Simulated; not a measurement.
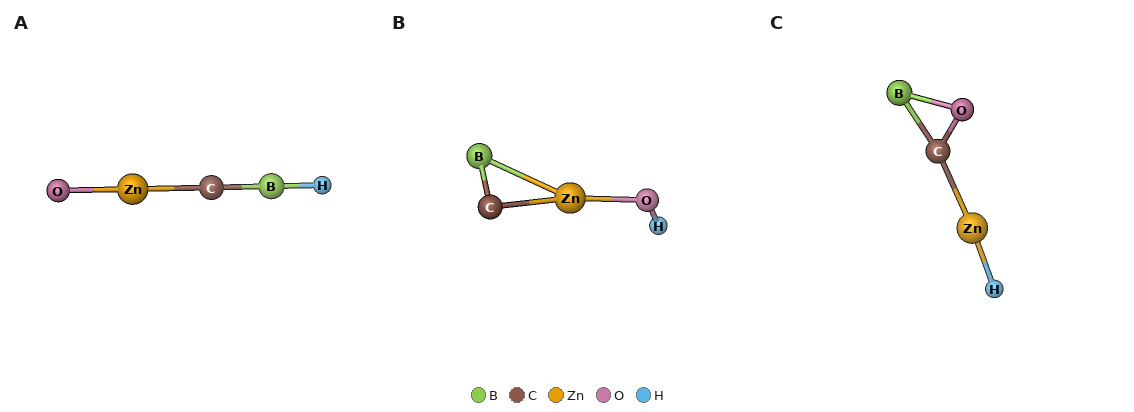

3 stationary structures of one formula. Geometries: PBE0-D4/def2-TZVP. Electronic energies: PBE-D4/def2-TZVPP, without zero-point energy. No frequency run is at hand to confirm each as a minimum.

### Rank them by energy, lowest first.

C is lowest (Cs); B lies 0.637 eV above it (C1), A lies 1.232 eV above it (C∞v).

Time and hardware: 3 timed runs behind this (PBE-D4/def2-TZVPP; inputs of 5 atoms) took 1.1 to 44 s of wall time each, on 2 threads of AMD EPYC 9R45. The hosts were shared, and the program was a development build.
